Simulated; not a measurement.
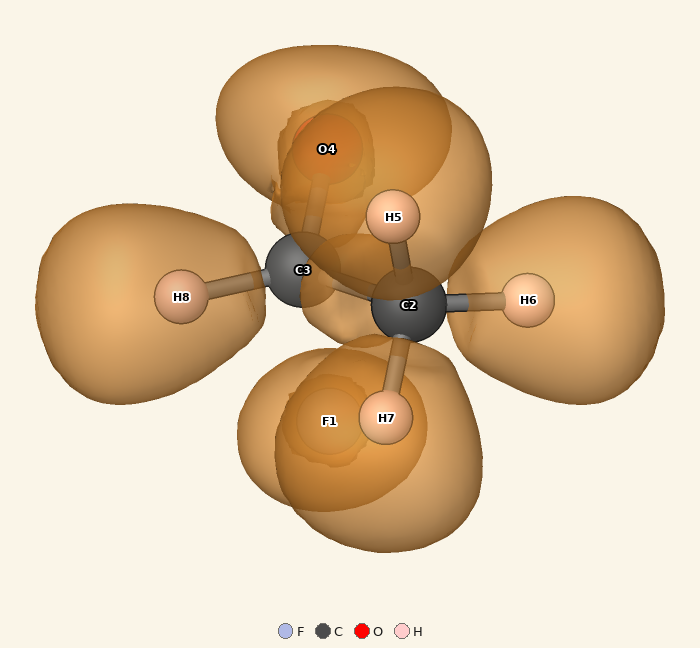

*F···C2H4O (SMILES [F-].CC=O) (charge −1). Isosurface of the electron localisation function at 0.75 (orange), seen at an oblique angle. Only the valence region is drawn (cores and ρ < 0.01 e/Å³ removed).*

Geometry: PBE0-D4/def2-TZVPD.

Theory: RKS PBE0-D4/def2-TZVPPD.

```xyz
8

F    -0.1393   -0.0900   -1.7901
C     0.5481    0.3189    0.4658
C    -0.6171   -0.3379   -0.2815
O    -1.7733    0.1007   -0.0626
H     0.4352    0.1229    1.5385
H     0.5037    1.3992    0.3023
H     1.5181   -0.0621    0.1298
H    -0.4755   -1.4520   -0.3024
```

> Identify the bonds, lone pairs and shells in this picture.

At this value the surface marks out one region between bonded C–C atoms (shared pairs), four regions around hydrogen nuclei, one region on O in which the atom's valence shell and bonds are merged and one region wrapped around F (its valence shell). Profiles from the grid: C3···F1 (1.60 Å): the ELF peaks at about 0.80 between the atoms. C–O (1.26 Å): the ELF peaks at about 0.85 between the atoms: a short, strongly polar bond.

The PBE0-D4/def2-TZVPPD run behind this (8 atoms in its input) took 1.3 s (wall time) on 4 threads of Intel Xeon Platinum 8488C. Launch command: `dft run in.yaml --threads 4 --pin off --events-out ev --progress --plain --max-ram 9574MiB`. The host was shared with other jobs. The program was a development build.
